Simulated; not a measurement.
**Run report: BeSnP₂, single-point calculation**

The run: single-point calculation of BeSnP₂ (4 atoms in the cell). Method and program: DFT, LDA, plane waves, PAW, no spin polarisation.

The structure was built on a prototype by a generator; it need not be a known phase. The geometry comes from this level: r2SCAN. It belongs to a series of runs on one base structure; here: drawn settings. Figures and captions count atoms from 1; the log counts them from 0 in places.

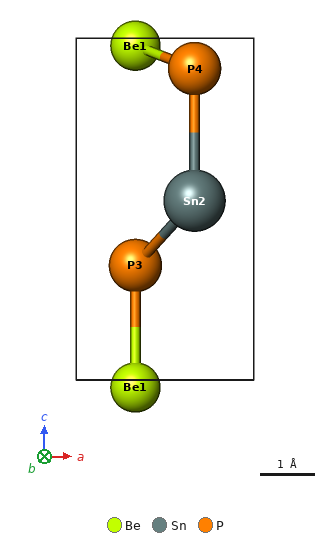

Figure 1. The input geometry (ball-and-stick view of the cell of the calculation, along the b axis; atoms are numbered from 1 in the order of the input). An atom can appear more than once, as a periodic image.

### Input
```yaml
crystal:
  lattice:
    - [3.8178642013, 0.0, 0.0]
    - [-1.9089321007, 3.3063673865, 0.0]
    - [0.0, 0.0, 6.3664146407]
  atoms:
    - { symbol: Be, position: [0.3333333333, 0.6666666667, -0.0216146055] }
    - { symbol: Sn, position: [0.6666666667, 0.3333333333, 0.5248335833] }
    - { symbol: P, position: [0.3333333333, 0.6666666667, 0.335298786] }
    - { symbol: P, position: [0.6666666667, 0.3333333333, 0.9114822362] }
kpoints:
  mp_grid: { grid: [12, 12, 4] }
hamiltonian:
  xc: lda
scf:
  occupations: { method: fixed }
output:
  optics:
    e_range: [0.5, 15]
    de: 0.2
    sigma: 0.15
    scissors: 0
    scheme: fermi_dirac
    bands: auto
  write_density: true
  write_potential: true
  elf: true
  volumetric_format: npy
```

Launch command:
```bash
dft run input.yaml --threads 4 --pin off --max-ram 3686MiB --backend cpu --events-out ev --progress --plain --runs-dir out
```

### What the program printed
```
Engine: dft, aarch64-unknown-linux-gnu
Pseudopotentials: kind: paw
Pseudopotential: Be, paw, valence charge 2, recommended cutoff 420 eV (normal), Be.paw
Pseudopotential: Sn, paw, valence charge 14, recommended cutoff 420 eV (normal), Sn.paw
Pseudopotential: P, paw, valence charge 5, recommended cutoff 420 eV (normal), P.paw
Functional definition: SPW92
  exchange = slater_x
  correlation = pw_c
Crystal: 4 atoms, lattice volume = 80.365 Å³
Basis set: ecut = 420 eV, 1581 PW (Γ)
Bands: 17, of which v1, the nominal top of the filled ones, is band 13 counted from 1 (12 counted from 0)
Symmetry: 6 space group operations
Space group: P3m1 (ITA 156), of the structure as read, at distance tolerance 4.3e-5 Å
k-points: 69 of 576 (time reversal used)
Non-local potential: Be, projectors of the file, l = 0: 2, l = 1: 2, l = 2: 1
Non-local potential: Sn, projectors of the file, l = 0: 2, l = 1: 2, l = 2: 2, l = 3: 2
Non-local potential: P, projectors of the file, l = 0: 2, l = 1: 2, l = 2: 2
PAW form: soft (Blöchl's): semilocal exchange-correlation on the pseudo side does not see the compensation charge
PAW frozen core: Be, regenerated for the run's functional, and the local potential with it (the file was generated under x = pbe(κ = 0.804, μ = 0.2195149727645171), c = pbe(β = 0.06672455060314922))
PAW frozen core: Sn, regenerated for the run's functional, and the local potential with it (the file was generated under x = pbe(κ = 0.804, μ = 0.2195149727645171), c = pbe(β = 0.06672455060314922))
PAW frozen core: P, regenerated for the run's functional, and the local potential with it (the file was generated under x = pbe(κ = 0.804, μ = 0.2195149727645171), c = pbe(β = 0.06672455060314922))
PAW one-centre angular grid: Be, 110 points (default); XC on 64 Gauss nodes
PAW one-centre angular grid: Sn, 590 points (default); XC on 64 Gauss nodes
PAW one-centre angular grid: P, 110 points (default); XC on 64 Gauss nodes
Initial density: superposition of atomic densities (neutral atoms: chi_scale 0, normalization atom), corrected by the library's trained network
Initial wavefunctions: pseudopotential atomic-orbital guess
Functional: x = slater, c = lda
SCF iter   1: F=—  HF=-7420.174151 eV  |F-HF|=—  |Δ(HF+E_count)|=         —  Δρ=6.22e-3  dr2=3.72e-2  ethr=1.77e-3  ⟨swp⟩=5.4  Hψ=5998  notcnv=0  defer=124
preconditioner: auto → Resta (q_TF=auto, 2.261 Å⁻¹)  ε∞=5.0  [insulator: Δε(μ)=0.496 eV  Ē_g=8.257 eV  n_scr=22 (ndim 8)  ℏωp=16.6 eV  f_vac=0.002  ε∞_Penn≈5.0]
SCF iter   2: F=—  HF=-7420.164458 eV  |F-HF|=—  |Δ(HF+E_count)|=   9.69e-3  Δρ=3.03e-3  dr2=5.19e-3  ethr=1.43e-4  ⟨swp⟩=2.1  Hψ=2149  notcnv=0  defer=137
SCF iter   3: F=—  HF=-7420.163106 eV  |F-HF|=—  |Δ(HF+E_count)|=   1.35e-3  Δρ=5.91e-4  dr2=2.67e-4  ethr=2.00e-5  ⟨swp⟩=2.9  Hψ=2300  notcnv=0  defer=137
SCF iter   4: F=—  HF=-7420.163043 eV  |F-HF|=—  |Δ(HF+E_count)|=   6.36e-5  Δρ=1.75e-4  dr2=2.67e-5  ethr=1.03e-6  ⟨swp⟩=3.0  Hψ=2264  notcnv=0  defer=136
SCF iter   5: F=—  HF=-7420.163041 eV  |F-HF|=—  |Δ(HF+E_count)|=   2.12e-6  Δρ=4.36e-5  dr2=2.68e-6  ethr=1.03e-7  ⟨swp⟩=2.4  Hψ=2100  notcnv=0  defer=133
SCF iter   6: F=—  HF=-7420.163042 eV  |F-HF|=—  |Δ(HF+E_count)|=   1.14e-6  Δρ=1.11e-5  dr2=1.86e-7  ethr=1.03e-8  ⟨swp⟩=2.6  Hψ=1608  notcnv=0  defer=129
SCF iter   7: F=—  HF=-7420.163042 eV  |F-HF|=—  |Δ(HF+E_count)|=   6.85e-9  Δρ=2.95e-6  dr2=1.03e-8  ethr=7.15e-10  ⟨swp⟩=2.1  Hψ=1598  notcnv=0  defer=129
SCF iter   8: F=—  HF=-7420.163042 eV  |F-HF|=—  |Δ(HF+E_count)|=  9.67e-10  Δρ=5.38e-7  dr2=3.43e-10  ethr=3.96e-11  ⟨swp⟩=2.3  Hψ=1772  notcnv=0  defer=129
SCF iter   9: F=—  HF=-7420.163042 eV  |F-HF|=—  |Δ(HF+E_count)|=  2.82e-11  Δρ=1.81e-7  dr2=3.69e-11  ethr=1.32e-12  ⟨swp⟩=2.8  Hψ=2195  notcnv=0  defer=129
SCF iter  10: F=-7420.163042 eV  HF=-7420.163042 eV  |F-HF|=9.09e-13  |Δ(HF+E_count)|=  1.09e-11  Δρ=4.22e-8  dr2=2.21e-12  ethr=1.00e-12  ⟨swp⟩=7.9  Hψ=6018  notcnv=0
SCF 1 converged in 10 iterations: F = -7420.163042 eV  dr2 = 2.21e-12
  greatest PAW one-centre occupation: 0.992 electrons in one spin orbital (limit 2), on the Sn atom at site 1 (counted from 0), in its partial waves of l = 2
```

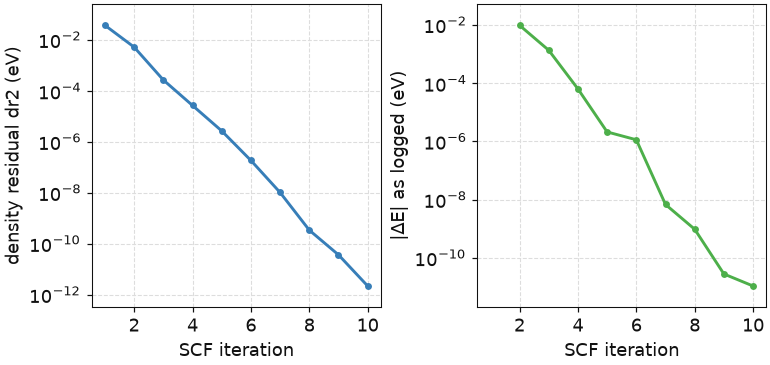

Figure 2. Convergence of the self-consistent field: density residual dr2 and size of the energy change against the SCF iteration. The residual falls at every step.

```
NSCF: frozen V_eff on 69 k-points
Optics k sum: 0 of 69 k-points
Optics k sum: 4 of 69 k-points
Optics k sum: 7 of 69 k-points
Optics k sum: 11 of 69 k-points
Optics k sum: 14 of 69 k-points
Optics k sum: 18 of 69 k-points
Optics k sum: 21 of 69 k-points
Optics k sum: 25 of 69 k-points
Optics k sum: 28 of 69 k-points
Optics k sum: 32 of 69 k-points
Optics k sum: 35 of 69 k-points
Optics k sum: 38 of 69 k-points
Optics k sum: 42 of 69 k-points
Optics k sum: 45 of 69 k-points
Optics k sum: 49 of 69 k-points
Optics k sum: 52 of 69 k-points
Optics k sum: 56 of 69 k-points
Optics k sum: 59 of 69 k-points
Optics k sum: 63 of 69 k-points
Optics k sum: 66 of 69 k-points
Optics k sum: 69 of 69 k-points
Optics k sum: 0 of 69 k-points
Optics k sum: 4 of 69 k-points
Optics k sum: 7 of 69 k-points
Optics k sum: 11 of 69 k-points
Optics k sum: 14 of 69 k-points
Optics k sum: 18 of 69 k-points
Optics k sum: 21 of 69 k-points
Optics k sum: 25 of 69 k-points
Optics k sum: 28 of 69 k-points
Optics k sum: 32 of 69 k-points
Optics k sum: 35 of 69 k-points
Optics k sum: 38 of 69 k-points
Optics k sum: 42 of 69 k-points
Optics k sum: 45 of 69 k-points
Optics k sum: 49 of 69 k-points
Optics k sum: 52 of 69 k-points
Optics k sum: 56 of 69 k-points
Optics k sum: 59 of 69 k-points
Optics k sum: 63 of 69 k-points
Optics k sum: 66 of 69 k-points
Optics k sum: 69 of 69 k-points
output.optics: what the bands over the 68 summed would add to eps1, eps2 and the energy-loss function is held between a lower and an upper bound (6 Lanczos steps). eps1, eps2 and their loss function (loss_summed_bands) are given on every row as the summed bands alone make them. Along an axis, on a row where the two bounds hold the loss function to about 1 % of the greater of itself and 0.5 % of |1/eps|, its cell (loss_completed) is given, with the completed eps1 and eps2 that it is formed of (a cell that is left empty reads nan in the table and null in the record). The two bounds hold it so along every axis on all 73 rows up to 15.000 eV. The run works to bound the rows up to 27.695 eV and no higher ones: a peak of the loss function over that energy may be left empty with no warning. To have the run work for it, set output.optics.bands.spectra_wanted_up_to to a higher energy. perfect_screening_sum, loss_f_sum_n_eff and, beside carriers, perfect_screening_limit are those of loss_summed_bands: over the bounded function the two sums would run over rows that are not all bounded, and lack what the bands left out lay past the top of the energy grid. Bounded is said of the bands left out alone, which are those that the basis at basis.ecutwfc holds: it says nothing of that cutoff, of the k-point mesh, of what the sum inside its cells errs by (eps2_relative_error), of the factors of all_electron_strengths, nor of how far the SCF is converged. The bands left out are taken at the k-points, and what their mean over the points' cells stands off that by is in neither bound: the run's estimate of it, which the test of a row counts in, is 0.04 % of |eps| at the most among the values given; where the mean stood off by over 0.5 % the points' spread read 0.1 to 3 times that
SCF converged after 10 iterations
Free energy (F): -7420.163042 eV
Harris-Foulkes:  -7420.163042 eV  (|F-HF|=9.09e-13)
Internal energy: -7420.163042 eV  (E = F + TS)
E sigma→0 (E₀):  -7420.163042 eV
Fermi energy:    7.142037 eV
--- Per-component energies (eV) ---
  E_band       = -118.181169
  E_kinetic    = 347.450503
  E_local      = -1477.026673  (includes V_loc(G=0)·N_el)
  E_nonlocal   = 48.219256
  E_hartree    = 790.131453
  E_xc         = -519.081738
  E_vxc        = -239.020231  (∫ρ·V_xc dr)
  E_paw        = -5133.087481  (= ΣΔE_a)
  E_vpaw       = -378.066926  (= ΣTr[D̂ρ^β])
  E_aug_tail   = 0.000005  (compensation charges beyond the density's cutoff)
  E_ewald      = -1477.458255
  E_core_change = 0.689888  (= ΣΔE_core)
  E_smearing   = -0.000000  (= −TS)
  E_closure    = 0.000000  (closes the sum)
  Σ components = -7420.163042   (vs F -7420.163042, Δ=0.00e0)
--- Band table (eV; the first three rows and the last of 69) ---
  k-point 0: bands = ["-14.7131", "-14.7131", "-14.6877", "-14.6197", "-14.6197", "-5.9527", "-3.1140", "-0.1484", "5.5900", "5.5900", "6.5119", "7.1420", "7.1420", "7.6333", "9.7890", "10.1149", "10.1149"]
  k-point 1: bands = ["-14.7131", "-14.7131", "-14.6875", "-14.6197", "-14.6197", "-5.8594", "-3.5348", "0.7088", "4.8871", "5.7073", "5.7073", "6.9194", "6.9194", "8.4686", "10.2937", "10.2937", "10.4247"]
  k-point 2: bands = ["-14.7131", "-14.7131", "-14.6872", "-14.6197", "-14.6197", "-5.7459", "-3.8935", "2.0763", "3.2085", "5.8761", "5.8761", "6.6544", "6.6544", "8.7758", "10.4354", "10.5157", "10.5157"]
  k-point 68: bands = ["-14.7253", "-14.6838", "-14.6511", "-14.6320", "-14.6279", "-3.2639", "-2.7168", "-0.8241", "2.2376", "2.2617", "3.5677", "5.0045", "5.4419", "8.2303", "9.4267", "10.0352", "12.4076"]
```

### File rho_z.tsv
```
# z_ang	rho[e/angstrom^3]
# format = dft-planar-average/11
# lattice	3.817864201	0.000000000	0.000000000
# lattice	-1.908932101	3.306367386	0.000000000
# lattice	0.000000000	0.000000000	6.366414641
# sites	4
# site	4	-0.000000000	2.204244924	-0.137607541
# site	50	1.908932101	1.102122462	3.341308209
# site	15	-0.000000000	2.204244924	2.134651100
# site	15	1.908932101	1.102122462	5.802873853
0.000000	2.624540e-1
0.141476	2.229470e-1
0.282952	1.821890e-1
0.424428	1.475236e-1
0.565904	1.225232e-1
0.707379	1.078148e-1
0.848855	1.029736e-1
0.990331	1.075420e-1
1.131807	1.212252e-1
1.273283	1.432977e-1
1.414759	1.706165e-1
1.556235	1.968082e-1
1.697711	2.161546e-1
1.839186	2.297751e-1
1.980662	2.450653e-1
2.122138	2.680809e-1
2.263614	3.000153e-1
2.405090	3.405465e-1
2.546566	3.923216e-1
2.688042	4.662431e-1
2.829518	5.819778e-1
2.970993	7.494136e-1
3.112469	9.371386e-1
3.253945	1.066874e0
3.395421	1.061880e0
3.536897	9.119124e-1
3.678373	6.827726e-1
3.819849	4.612770e-1
3.961325	2.991635e-1
4.102801	2.022720e-1
4.244276	1.524067e-1
4.385752	1.299151e-1
4.527228	1.229952e-1
4.668704	1.268018e-1
4.810180	1.399926e-1
4.951656	1.619188e-1
5.093132	1.902049e-1
5.234608	2.199121e-1
5.376083	2.461316e-1
5.517559	2.678718e-1
5.659035	2.868212e-1
5.800511	3.022063e-1
5.941987	3.103849e-1
6.083463	3.079690e-1
6.224939	2.922601e-1
```

### File v_z.tsv
```
# z_ang	v_es[eV]	v_tot[eV]
# format = dft-planar-average/11
# xc	lda
# density_cutoff_ev	1680
# datasets	Be=:simpson_from_first_knot:soft:shift=-1099464	Sn=:simpson_from_first_knot:soft:shift=-1220914	P=:simpson_from_first_knot:soft:shift=-1724147
# lattice	3.817864201	0.000000000	0.000000000
# lattice	-1.908932101	3.306367386	0.000000000
# lattice	0.000000000	0.000000000	6.366414641
# sites	4
# site	4	-0.000000000	2.204244924	-0.137607541
# site	50	1.908932101	1.102122462	3.341308209
# site	15	-0.000000000	2.204244924	2.134651100
# site	15	1.908932101	1.102122462	5.802873853
0.000000	2.679070e-1	-1.009934e1
0.141476	2.860040e0	-6.903073e0
0.282952	5.228281e0	-3.889841e0
0.424428	7.146113e0	-1.387948e0
0.565904	8.540496e0	4.755971e-1
0.707379	9.361841e0	1.637103e0
0.848855	9.767535e0	2.234744e0
0.990331	9.810371e0	2.305589e0
1.131807	9.468307e0	1.827692e0
1.273283	8.683859e0	7.656949e-1
1.414759	7.249980e0	-1.045219e0
1.556235	5.158914e0	-3.570972e0
1.697711	2.788623e0	-6.417034e0
1.839186	6.402571e-1	-9.076575e0
1.980662	-9.628054e-1	-1.118881e1
2.122138	-1.938471e0	-1.260743e1
2.263614	-2.400398e0	-1.340871e1
2.405090	-2.515012e0	-1.378578e1
2.546566	-2.138662e0	-1.367988e1
2.688042	-1.049406e0	-1.294853e1
2.829518	6.084654e-1	-1.173085e1
2.970993	2.384859e0	-1.038955e1
3.112469	3.892057e0	-9.189293e0
3.253945	4.916482e0	-8.220049e0
3.395421	5.265553e0	-7.589451e0
3.536897	4.967907e0	-7.261485e0
3.678373	4.369289e0	-6.971483e0
3.819849	3.967513e0	-6.366067e0
3.961325	4.192365e0	-5.178900e0
4.102801	5.178823e0	-3.412979e0
4.244276	6.646618e0	-1.420685e0
4.385752	8.024037e0	2.368024e-1
4.527228	8.883555e0	1.172806e0
4.668704	9.219241e0	1.410128e0
4.810180	9.105215e0	1.048351e0
4.951656	8.471928e0	4.924082e-2
5.093132	7.116786e0	-1.749881e0
5.234608	5.051956e0	-4.301991e0
5.376083	2.680118e0	-7.186671e0
5.517559	4.426995e-1	-9.934309e0
5.659035	-1.504795e0	-1.232706e1
5.800511	-2.963396e0	-1.409830e1
5.941987	-3.646943e0	-1.490522e1
6.083463	-3.354039e0	-1.451324e1
6.224939	-1.982687e0	-1.283181e1
```

### File optics_head.txt
```
# E[eV]	eps2_xx	eps2_yy	eps2_zz	eps2_xy	eps2_xz	eps2_yz	eps1_xx	eps1_yy	eps1_zz	eps1_xy	eps1_xz	eps1_yz	loss_summed_bands_xx	loss_summed_bands_yy	loss_summed_bands_zz	eps1_completed_xx	eps1_completed_yy	eps1_completed_zz	eps2_completed_xx	eps2_completed_yy	eps2_completed_zz	loss_completed_xx	loss_co
# format = dft-optics/6
# eps_inf(xx yy zz) = 11.666587 11.666587 15.906893
# eps_inf_bands = all
# eps_inf_summed_bands(xx yy zz) = 11.643784 11.643784 15.884138
# eps_inf_completed(xx yy zz) = 11.666587 11.666587 15.906893
# k_sum = mesh_cells
# eps2_relative_error = 0.0006
# eps_inf_relative_error = 0.0037
# f_sum_n_eff(xx yy zz) = 22.484751 22.484751 22.473563 of n_electrons = 26.000000
# f_sum_n_eff_momentum_only(xx yy zz) = 18.056685 18.056685 18.008064
# loss_f_sum_n_eff(xx yy zz) = 22.485457 22.485457 22.475825
# perfect_screening_sum(xx yy zz) = 0.914117 0.914117 0.937044
# perfect_screening_sum_on_rows(xx yy zz) = 0.914120 0.914120 0.937044
# the maxima of the summed bands' own loss function (the loss_summed_bands columns) are measured between the rows too: peak_sampling_summed_bands says what part of their heights the rows count for, and missed_extrema_summed_bands lists those of which they count for under four fifths, the half width
# peak_sampling_summed_bands_xx(least_part_sampled least_sampled_at_ev n_extrema n_missed) = 9.998768e-1 0.9881278900291073 1 0
# peak_sampling_summed_bands_yy(least_part_sampled least_sampled_at_ev n_extrema n_missed) = 9.998768e-1 0.988127890029156 1 0
# peak_sampling_summed_bands_zz(least_part_sampled least_sampled_at_ev n_extrema n_missed) = 9.997121e-1 7.420950696036896 3 0
# peak_sampling_completed and missed_extrema_completed say the same of the loss function that is bounded in the bands left out (the loss_completed columns), of its maxima between two points that are bounded alone
# peak_sampling_completed_xx(least_part_sampled least_sampled_at_ev n_extrema n_missed) = 9.998803e-1 0.9882825339534833 1 0
# peak_sampling_completed_yy(least_part_sampled least_sampled_at_ev n_extrema n_missed) = 9.998803e-1 0.9882825339535285 1 0
# peak_sampling_completed_zz(least_part_sampled least_sampled_at_ev n_extrema n_missed) = 9.996887e-1 7.421916627722765 3 0
# n_bands = 68
# n_bands_set_by = photon_energy
# the loss_summed_bands columns' heights are not shown to be converged in n_bands (drawn for output.optics.bands)
# valid_up_to_ev = 34.295407
# least_direct_gap_ev = 4.912177e-1 at k(fractional) = 0.000000 0.000000 0.000000, k_point = 0, channel = 0, bands = 12 13 (counted from 0)
# evaluated_top_ev = 62.400000
# all_electron_strengths = true
# band_completion = completed
# the eps1, eps2 and loss_summed_bands columns, and eps_inf_summed_bands or eps1_interband_at_0, are the summed bands' own on every row. eps_inf is eps_inf_completed where that is given along all three axes. loss_summed_bands is the loss function of that eps1 and eps2 (beside carriers the total's).
# response = whole
# tolerance = 0.01
# method = lanczos_chains
# lanczos_steps = 6
# chains_run = together
# ended_by = wanted_rows_settled
# boundable_up_to_ev = 34.745396
# wanted_up_to_ev = 27.694603
# the run works to bound the rows up to wanted_up_to_ev and no higher ones, so that a peak of the completed columns over that energy may read nan with no warning: a higher spectra_wanted_up_to under output.optics.bands (a deck at auto types it in the place of auto) has the run work for it too
# change_inside_cells = 0.0004 (estimated)
# the bands left out are taken at the k-points, and what their mean over the points' cells stands off that by is in neither bound: this much, as a part of |eps| at the most among the values given, which the test of a row counts in (under method = linear_solves it holds an estimate of how far a sum a
# bound_at_0(xx yy zz) = bounded bounded bounded
# rows_by_bound_xx(bounded bounds_too_wide limited_by_band_error limited_by_mesh_spread above_boundable_range not_finite) = 73 0 0 0 0 0
# rows_by_bound_yy(bounded bounds_too_wide limited_by_band_error limited_by_mesh_spread above_boundable_range not_finite) = 73 0 0 0 0 0
# rows_by_bound_zz(bounded bounds_too_wide limited_by_band_error limited_by_mesh_spread above_boundable_range not_finite) = 73 0 0 0 0 0
# bounded_ranges_ev_xx = 0.600000-15.000000
# bounded_ranges_ev_yy = 0.600000-15.000000
# bounded_ranges_ev_zz = 0.600000-15.000000
```

### Summary

- outcome: converged
- space group (tolerance 0.01 Å): P3m1 (156)
- electrons treated: 26
- free energy: −7420.1630 eV
- Fermi energy: 7.142 eV
- gap on the k-point mesh: 0.49 eV
- hardware: 4 threads of Arm Neoverse V2, 24 GiB of memory available, shared host
- wall time: 1.8 min (CPU time 6.7 min)
- peak memory: 1.1 GiB

Settings chosen away from the usual ones: drawn settings.
